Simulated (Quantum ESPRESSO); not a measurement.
# Atomic motion in the optical modes of TiO₂

TiO₂, trigonal, space group P3̄m1 (No. 164). The arrows show how the atoms move in three of the vibrations at the zone centre; half a period later all arrows turn round. Modes computed with PBE in Quantum ESPRESSO, at the computed lattice constants.

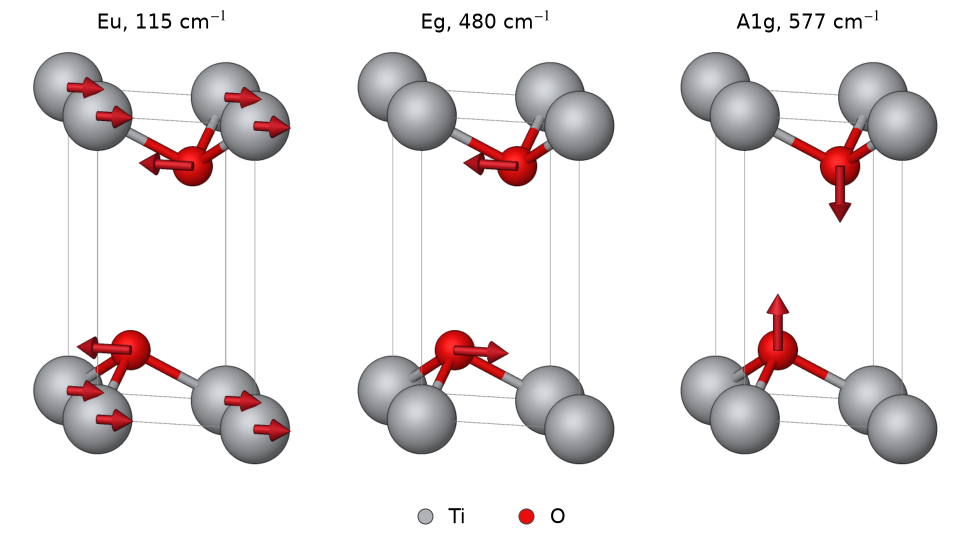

The Eu mode at 115 cm⁻¹ is twofold, so the motion can also point elsewhere; in it O has 60 % of the kinetic energy. It absorbs infrared light. The Eg mode at 480 cm⁻¹ is twofold, so the motion can also point elsewhere; in it the Ti atom stays at rest and the O atoms move. It absorbs no infrared light. The A1g mode at 577 cm⁻¹: the Ti atom stays at rest and the O atoms move. It absorbs no infrared light. The electric field that a polar vibration sets up near the zone centre splits off a longitudinal mode at a higher frequency, which isn't drawn here.

This is a hypothetical crystal: its structure was drawn up for calculations, not measured.

Measured cost of this study's runs, whether or not they are used above (PBE, TiO2, 3 atoms, k-mesh 9×9×6, cutoff 45 Ry), on shared hosts:

| program | run | hardware | wall time |
| --- | --- | --- | --- |
| Quantum ESPRESSO's pw.x | SCF | 4 MPI ranks of Arm Neoverse V2 | 12 s |
| Quantum ESPRESSO's ph.x | phonons by linear response | 4 MPI ranks of Arm Neoverse V2 | 2.6 min |
| Quantum ESPRESSO's dynmat.x | zone-centre modes, IR and Raman | 1 thread of Arm Neoverse V2 | 0.47 s |

Each time is that of one step. Some steps read the files of earlier runs, which need not all be listed here.

[This study's Quantum ESPRESSO runs used version 7.5.]
